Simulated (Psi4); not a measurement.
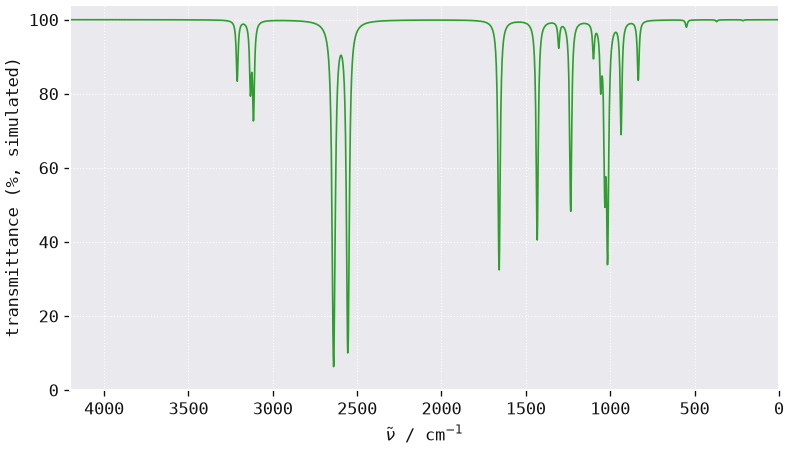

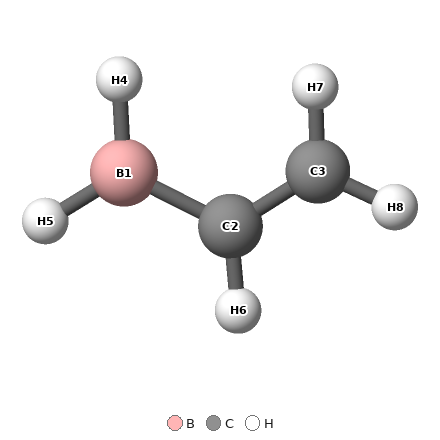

Infrared spectrum of C₂H₅B, SMILES BC=C. Unscaled harmonic wavenumbers and double-harmonic intensities, B3LYP/def2-SVP (dispersion D3(BJ)), Psi4 1.11, at a geometry relaxed at this level, isolated molecule. Lorentzian lines of 12 cm⁻¹ full width. Close modes add up in the curve.

**Which is the highest mode?**

3211.0 cm⁻¹ (9.6 km/mol).

**List the modes.**

```
  cm⁻¹  km/mol
 212.9     0.1
 368.8     0.3
 548.2     1.1
 833.8     9.5
 935.5    19.4
1015.5    53.9
1031.8    30.3
1056.1     8.9
1099.3     5.3
1234.2    38.8
1304.9     3.8
1432.9    48.2
1658.6    60.8
2554.9   123.3
2639.1   147.5
3114.3    16.1
3132.3    10.6
3211.0     9.6
```

Caveats: double-zeta basis.

The Psi4 run behind this (8 atoms in its input) took 2.4 min of wall time on one thread of Intel Xeon 6975P-C (Granite Rapids). The command was `psi4 -n 1 calc.dat calc.out`. The host was shared with other jobs.
